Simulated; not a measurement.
# Run report: ThAs, geometry relaxation (part 2 of 2)

Continued. System: ThAs (slab, 6 atoms in the cell). Method: DFT PBEsol, scalar-relativistic, plane waves, PAW, no spin polarisation; cutoff 420 eV, 9×9×1 k-mesh, Gaussian smearing of 0.1 eV. It belongs to a series of runs on one base structure; here: (1 1 1) slab, atoms relaxed.

Geometry of the input (Å; fractional positions):
```
4.6334  0.0000  0.0000
-2.3167  4.0126  0.0000
0.0000  0.0000  23.5121
Th 0.3333  0.6667  0.3190
As 0.6667  0.3333  0.3592
Th 0.6667  0.3333  0.4799
As 0.0000  0.0000  0.5201
Th 0.0000  0.0000  0.6408
As 0.3333  0.6667  0.6810
```

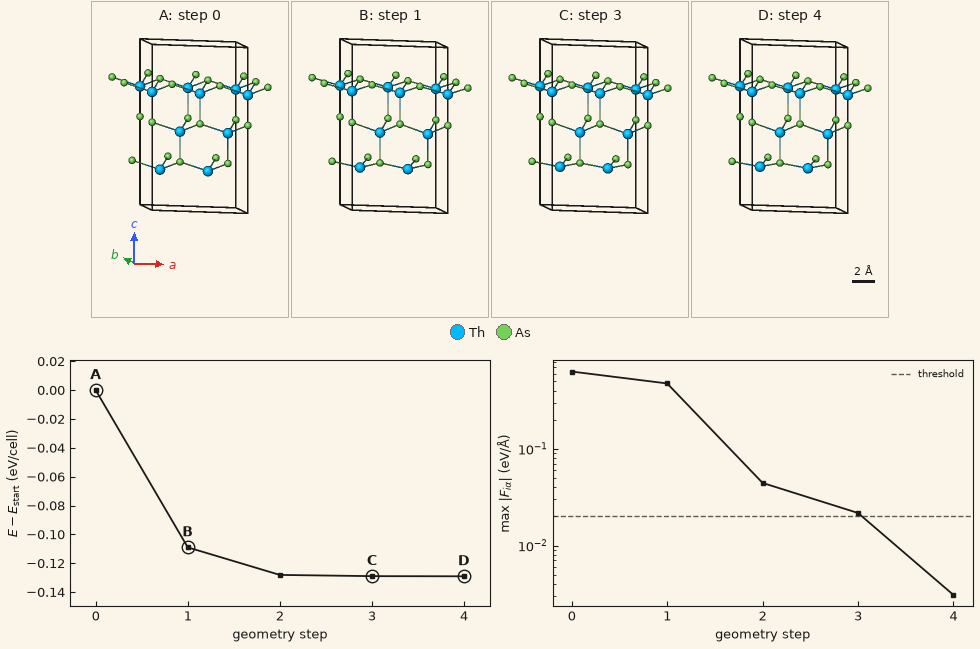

Figure 1. Frames of the relaxation (ball-and-stick view of the 2 × 1 repeat of the cell, with the vacuum cut short, with bonded neighbours outside it, seen slightly off an axis) above the curves, on which the letters mark them (the first geometry is step 0 here and step 1 in the log).

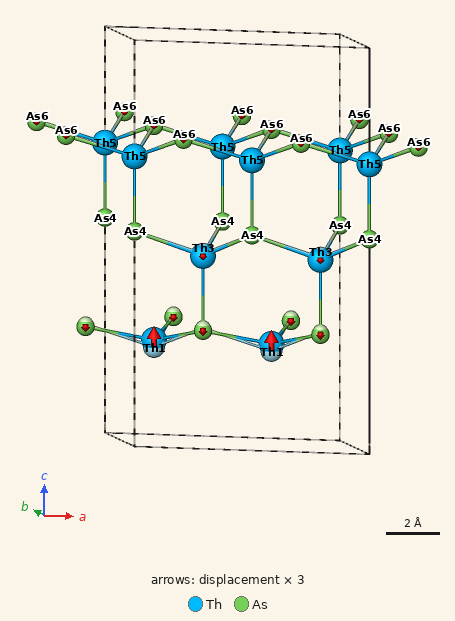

Figure 2. Start (faint) and end (solid) with the displacements as red arrows, magnified 3 times (ball-and-stick view of the 2 × 1 repeat of the cell, with the vacuum cut short, with bonded neighbours outside it, seen slightly off an axis). Th1 moves most: 0.27 Å. Largest moves by element: Th 0.27 Å, As 0.10 Å. The lattice vectors keep their values. Among the contacts that change: Th1–As2 2.837 → 2.736 Å, Th5–As6 2.837 → 2.812 Å, As4–Th5 2.837 → 2.859 Å, As2–Th3 2.837 → 2.854 Å. Among the angles that change: Th1–As2–Th3 109.5° → 102.1°, As2–Th1–As2 109.5° → 115.7°, Th1–As2–Th1 109.5° → 115.7°. Over 4 geometry steps the energy falls by 0.129 eV per cell of the calculation. The largest force component goes from 0.63 to 0.0031 eV/Å. (Atoms are counted from 1 in the order of the input.)

```
WARN: The output density's exchange-correlation potential varies sharply where the density is thin. Do not read a vacuum level from v_tot or v_xc, or from such a field of the output density. On a cell that repeats whose density bears no net charge and no dipole along the vacuum's axis use v_es (v_loc + v_h of the components); under efield.dipole_correction with no amplitude use v_es + v_field, which holds any external_charges[].barrier, or the levels of the report's work_function block, which leave it out; under a non-zero efield.amplitude the vacuum is tilted and has no level; on a cell that repeats and bears such a dipole with no correction it is tilted too, and efield.dipole_correction with no amplitude gives each side of its ramp a level where efield: is served; in a cell that repeats whose density bears a net charge (total_charge, or a fill off its count) it is curved and has none; of a slab under crystal.periodic whose density bears no net charge use v_es, which has a level on each side, short of where the two are joined; of another it falls or rises all the way out and has none; of a slab beside external_charges read slab_vacuum_level instead, which it has where they leave it neutral. The grid or the basis barely resolves most such structure, and the values can differ between equally converged runs; as a rule a tighter scf.convergence.dr2_threshold does not remove it. Where the density itself ripples (under the LDA too) a higher basis.ecutwfc lessens it. The files hold the spikes' plane waves up to the density's cutoff. Files: v_tot_of_output_density and the like, and their columns of v_z.tsv (output.write_potential); v_xc_of_output_density and the like, and their columns of v_comp_z.tsv (output.write_potential_components). Measured: with its Gaussian average of σ = 0.25 Å subtracted twice, the exchange-correlation potential is over 0.1 eV at 291 of the grid points where the equally averaged density (valence and model cores) is under 1e-3 e/Å³, and 0.261 eV at the most among them, at an averaged density of 5.3e-8 e/Å³. See output.write_potential in the manual, Limitations
SCF converged after 7 iterations
Free energy (F): -53608.633028 eV
Harris-Foulkes:  -53608.633028 eV  (|F-HF|=6.09e-9)
Internal energy: -53608.601262 eV  (E = F + TS)
E sigma→0 (E₀):  -53608.617145 eV
Entropy (-TS):   -0.031765 eV (-5.294 meV/atom)
Fermi energy:    2.805016 eV
Dipole field:    D = -0.049029 V/Å  (p = -0.118445 e·Å, saw-weighted, corrected)
Work function:   Φ+ = 4.3564 eV   Φ− = 3.2036 eV
Levels:          The Fermi level and band energies are counted from a zero that moves with the ramp; work functions are not
--- Per-component energies (eV) ---
  E_band       = -1511.067571
  E_kinetic    = 983.378105
  E_local      = -44720.783882  (includes V_loc(G=0)·N_el)
  E_nonlocal   = -1526.817085
  E_hartree    = 21983.635553
  E_xc         = -1391.203813
  E_vxc        = -767.264454  (∫ρ·V_xc dr)
  E_paw        = -40999.064258  (= ΣΔE_a)
  E_vpaw       = 552.968079  (= ΣTr[D̂ρ^β])
  E_aug_tail   = 0.000022  (compensation charges beyond the density's cutoff)
  E_efield     = 0.002904  (sawtooth field / dipole correction)
  E_vefield    = 0.186407  (∫n·V_field dr)
  E_ewald      = 12058.939920
  E_core_change = 3.311272  (= ΣΔE_core)
  E_smearing   = -0.031765  (= −TS)
  E_closure    = -0.000000  (closes the sum)
  Σ components = -53608.633028   (vs F -53608.633028, Δ=0.00e0)
--- Forces (eV/Å), atoms counted from 1 ---
  atom   1  Th     0.00000000    -0.00000000     0.00043273
  atom   2  As    -0.00000000     0.00000000     0.00187236
  atom   3  Th     0.00000000     0.00000000    -0.00307012
  atom   4  As    -0.00000000     0.00000000     0.00006775
  atom   5  Th     0.00000000     0.00000000     0.00041689
  atom   6  As    -0.00000000     0.00000000     0.00035739
  max |Σ_I F_I| component: 7.70e-5 eV/Å
--- Band table (eV; the first three rows and the last of 12) ---
  k-point 0: bands = ["-37.8141", "-37.6206", "-37.4608", "-32.6529", "-32.6481", "-32.6481", "-32.6341", "-32.6341", "-32.3248", "-32.3215", "-32.3215", "-32.3093", "-32.3093", "-31.8720", "-31.8700", "-31.8700", "-31.8530", "-31.8530", "-15.8197", "-15.7152", "-15.7152", "-15.5687", "-15.4371", "-15.4049", "-15.4049", "-15.2754", "-15.2754", "-8.5564", "-7.9167", "-7.3839", "-0.8026", "-0.8026", "-0.5803", "-0.5040", "-0.1216", "-0.1216", "0.2507", "0.2507", "0.5878", "1.9504", "2.9834", "3.2866", "3.4610", "3.4610", "3.5038", "3.7090", "3.7090", "3.8924", "3.9681"]
  k-point 1: bands = ["-37.8134", "-37.6201", "-37.4603", "-32.6535", "-32.6480", "-32.6471", "-32.6340", "-32.6340", "-32.3249", "-32.3215", "-32.3212", "-32.3093", "-32.3093", "-31.8722", "-31.8700", "-31.8696", "-31.8530", "-31.8529", "-15.8483", "-15.7271", "-15.7247", "-15.5781", "-15.4447", "-15.4259", "-15.4118", "-15.3134", "-15.2829", "-8.4452", "-7.8446", "-7.3082", "-0.9581", "-0.6910", "-0.6161", "-0.5054", "-0.1336", "-0.0446", "0.1937", "0.3571", "0.7044", "2.1345", "3.0896", "3.1994", "3.3727", "3.4022", "3.5743", "3.7089", "3.7378", "3.9127", "3.9483"]
  k-point 2: bands = ["-37.8117", "-37.6187", "-37.4588", "-32.6545", "-32.6478", "-32.6451", "-32.6340", "-32.6339", "-32.3251", "-32.3215", "-32.3203", "-32.3092", "-32.3092", "-31.8725", "-31.8700", "-31.8687", "-31.8528", "-31.8524", "-15.9558", "-15.7485", "-15.7152", "-15.6195", "-15.4853", "-15.4543", "-15.4291", "-15.3911", "-15.3016", "-8.1703", "-7.6724", "-7.1232", "-1.1717", "-0.7575", "-0.4766", "-0.3989", "-0.0837", "0.1588", "0.1791", "0.6430", "0.9043", "2.4016", "2.9807", "3.2216", "3.2769", "3.4143", "3.5569", "3.7421", "3.8029", "3.9309", "3.9902"]
  k-point 11: bands = ["-37.8075", "-37.6154", "-37.4552", "-32.6557", "-32.6474", "-32.6416", "-32.6339", "-32.6334", "-32.3253", "-32.3213", "-32.3185", "-32.3091", "-32.3090", "-31.8729", "-31.8700", "-31.8673", "-31.8526", "-31.8512", "-16.1568", "-15.8926", "-15.7122", "-15.6394", "-15.5829", "-15.5627", "-15.5053", "-15.4202", "-15.4185", "-7.4766", "-7.3256", "-6.6911", "-0.8189", "-0.7371", "-0.1951", "0.0342", "0.1966", "0.2819", "0.7948", "1.0524", "1.3099", "2.3164", "2.3748", "2.6193", "3.3272", "3.5459", "3.6172", "3.7936", "3.8232", "3.8684", "3.9308"]
--- Relaxed structure (5 steps of the walk, 5 accepted, 0 SCFs on fresh bases) ---
  F+E_penalty+E_count = -53608.63302766 eV   max|allowed force component| = 3.083e-3 eV/Å
  atoms:
    - { symbol: Th, position: [0.33333333333333326, 0.6666666666666665, 0.3304768315026452] }
    - { symbol: As, position: [0.6666666666666666, 0.3333333333333333, 0.3548433248772536] }
    - { symbol: Th, position: [0.6666666666666666, 0.3333333333333333, 0.4762375848512184] }
    - { symbol: As, position: [-6.906178021295562e-20, -1.3812356042442596e-19, 0.5194758491046482] }
    - { symbol: Th, position: [2.977921623365567e-20, 5.95584324666716e-20, 0.6410643818547934] }
    - { symbol: As, position: [0.33333333333333326, 0.6666666666666665, 0.677902027809441] }
```

**Trajectory as extended XYZ (Å, eV, eV/Å), 5 frames, from step=1 to step=5**
```
6
Lattice="4.6334 0.0000 0.0000 -2.3167 4.0126 0.0000 0.0000 0.0000 23.5121" Properties=species:S:1:pos:R:3:forces:R:3 step=1 energy=-53608.50401
Th    0.0000    2.6751    7.5000    0.0000   0.0000   0.6309
As    2.3167    1.3375    8.4458    0.0000   0.0000  -0.5283
Th    2.3167    1.3375   11.2832    0.0000   0.0000  -0.1749
As    0.0000    0.0000   12.2289    0.0000   0.0000  -0.0996
Th    0.0000    0.0000   15.0663    0.0000   0.0000   0.4097
As    0.0000    2.6751   16.0121    0.0000   0.0000  -0.2379
6
Lattice="4.6334 0.0000 0.0000 -2.3167 4.0126 0.0000 0.0000 0.0000 23.5121" Properties=species:S:1:pos:R:3:forces:R:3 step=2 energy=-53608.61297
Th    0.0000    2.6751    7.6949    0.0000   0.0000   0.1294
As    2.3167    1.3375    8.3502    0.0000   0.0000  -0.1559
Th    2.3167    1.3375   11.1908    0.0000   0.0000   0.0853
As    0.0000    0.0000   12.2098    0.0000   0.0000   0.2912
Th    0.0000    0.0000   15.1339    0.0000   0.0000  -0.4750
As    0.0000    2.6751   15.9566    0.0000   0.0000   0.1258
6
Lattice="4.6334 0.0000 0.0000 -2.3167 4.0126 0.0000 0.0000 0.0000 23.5121" Properties=species:S:1:pos:R:3:forces:R:3 step=3 energy=-53608.63207
Th    0.0000    2.6751    7.7989    0.0000   0.0000  -0.0444
As    2.3167    1.3375    8.3499    0.0000   0.0000  -0.0290
Th    2.3167    1.3375   11.1962    0.0000   0.0000   0.0403
As    0.0000    0.0000   12.2024    0.0000   0.0000   0.0285
Th    0.0000    0.0000   15.0606    0.0000   0.0000   0.0099
As    0.0000    2.6751   15.9283    0.0000   0.0000  -0.0050
6
Lattice="4.6334 0.0000 0.0000 -2.3167 4.0126 0.0000 0.0000 0.0000 23.5121" Properties=species:S:1:pos:R:3:forces:R:3 step=4 energy=-53608.63292
Th    0.0000    2.6751    7.7641    0.0000   0.0000   0.0140
As    2.3167    1.3375    8.3450    0.0000   0.0000   0.0053
Th    2.3167    1.3375   11.2009    0.0000   0.0000  -0.0217
As    0.0000    0.0000   12.2157    0.0000   0.0000  -0.0163
Th    0.0000    0.0000   15.0717    0.0000   0.0000   0.0217
As    0.0000    2.6751   15.9389    0.0000   0.0000  -0.0030
6
Lattice="4.6334 0.0000 0.0000 -2.3167 4.0126 0.0000 0.0000 0.0000 23.5121" Properties=species:S:1:pos:R:3:forces:R:3 step=5 energy=-53608.63303
Th    0.0000    2.6751    7.7702    0.0000   0.0000   0.0004
As    2.3167    1.3375    8.3431    0.0000   0.0000   0.0019
Th    2.3167    1.3375   11.1973    0.0000   0.0000  -0.0031
As    0.0000    0.0000   12.2140    0.0000   0.0000   0.0001
Th    0.0000    0.0000   15.0728    0.0000   0.0000   0.0004
As    0.0000    2.6751   15.9389    0.0000   0.0000   0.0004
```

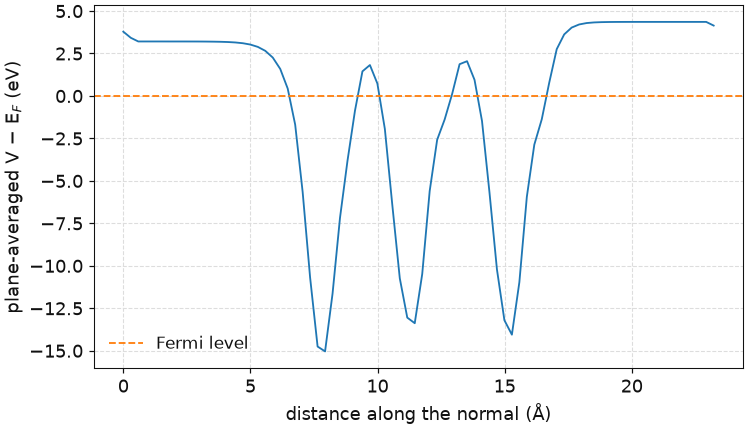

Figure 3. Plane average of the electrostatic potential energy of an electron across the cell, from the Fermi level. The vacuum level lies 4.36 eV above the Fermi level on the upper side and 3.20 eV on the lower.

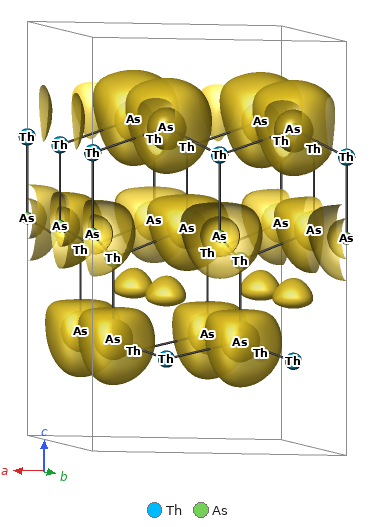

Figure 4. Isosurface of the electron localisation function at 0.6 (yellow), seen at an oblique angle. Only the valence region is drawn (cores and ρ < 0.01 e/Å³ removed). Sticks mark near contacts. Counts are for one cell; the picture repeats the cell along the surface.  Values along some short contacts: Th–As (2.74 Å): the ELF peaks at about 0.70 in the valence shell of As, 0.9 Å from its nucleus, and drops to about 0.40 between the two atoms. Th–As (2.81 Å): the ELF peaks at about 0.70 in the valence shell of As, 0.9 Å from its nucleus, and drops to about 0.35 between the two atoms. The plotted fields are those of the smooth pseudo-waves, so they aren't physical inside the PAW spheres.

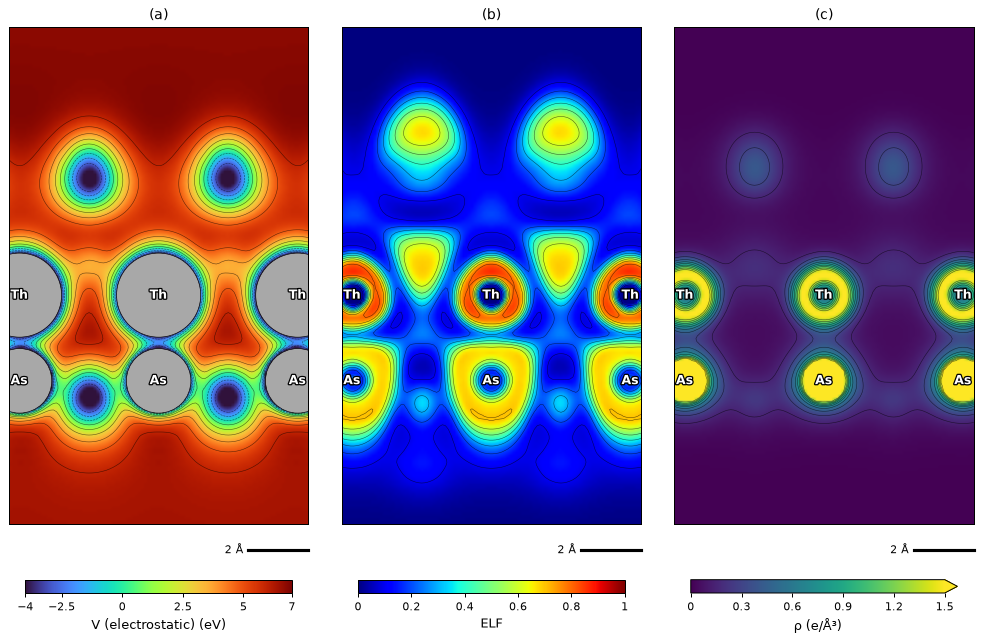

Figure 5. (a) electrostatic potential (local pseudopotential plus Hartree) felt by an electron; (b) electron localisation function; (c) valence charge density (pseudo) on the (100) plane of the calculation cell, a cut from vacuum to vacuum. Grey discs, where drawn, cover atomic cores. The section cuts through As and Th sites. Th–As (2.85 Å): ρ is about 0.35 e/Å³ halfway; the ELF peaks at about 0.65 in the valence shell of As, 0.9 Å from its nucleus, and drops to about 0.30 between the two atoms; a polar contact without a shared pair, in a metal. The density dies away to nearly zero in the vacuum. The strong features right at Th lie inside the PAW spheres (semicore, d or f shells) and say nothing about bonding.

**Results in brief**

- outcome: converged
- electrons treated: 81
- free energy: −53608.6330 eV
- work function, top face: 4.36 eV
- work function, bottom face: 3.20 eV
- Fermi energy: 2.805 eV
- gap on the k-point mesh: none (metallic)
- final volume: 437.14 Å³
- work function (upper face): 4.36 eV
- largest force (length of the vector) at the end: 0.003 eV/Å
- wall time: 89 s (CPU time 2.9 min)
- peak memory: 0.82 GiB

**Remarks**

The program warns: the exchange-correlation potential is rough where the density is thin. Spin–orbit coupling is left out, which matters for Th.

Hardware used: 2 threads of Intel Xeon Platinum 8259CL (Skylake/Cascade Lake). The host was shared, and the program was a development build.
